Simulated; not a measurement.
```yaml
crystal:
  periodic: [false, false, false]
  atoms:
    - {symbol: Cl, position_ang: [-1.861366, -0.624352, -0.299394]}
    - {symbol: Ga, position_ang: [-0.158566, 0.134800, -0.109559]}
    - {symbol: Br, position_ang: [0.861784, -1.655140, 0.848082]}
    - {symbol: H, position_ang: [0.580757, 1.461492, -0.401961]}
basis:
  gaussian: {orbitals: def2-TZVPP}
hamiltonian: {xc: pbe, dispersion: d4}
```

Geometry: moved along internal coordinates away from the minimum.

Describe the molecule in this file.

Formula BrClGaH. Its SMILES string is `[Cl][GaH][Br]`. All atoms lie on one plane. Coordination: 1 Ga trigonal planar.

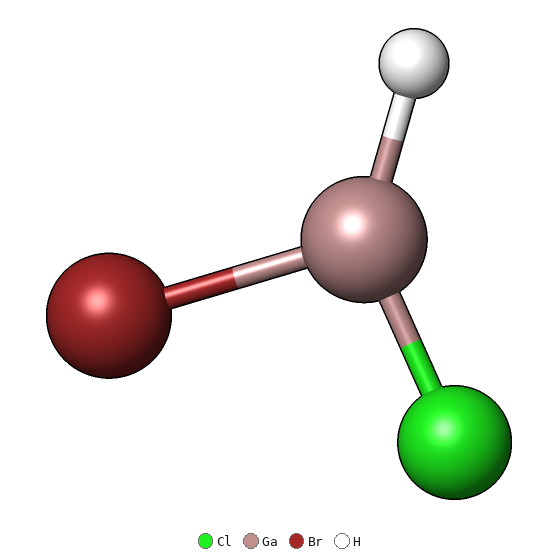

The picture comes from a calculation with the program.

Timing: the PBE-D4/def2-TZVPP run behind this (4 atoms in its input) needed 1 s on 4 threads (processor not recorded). The program was a development build.
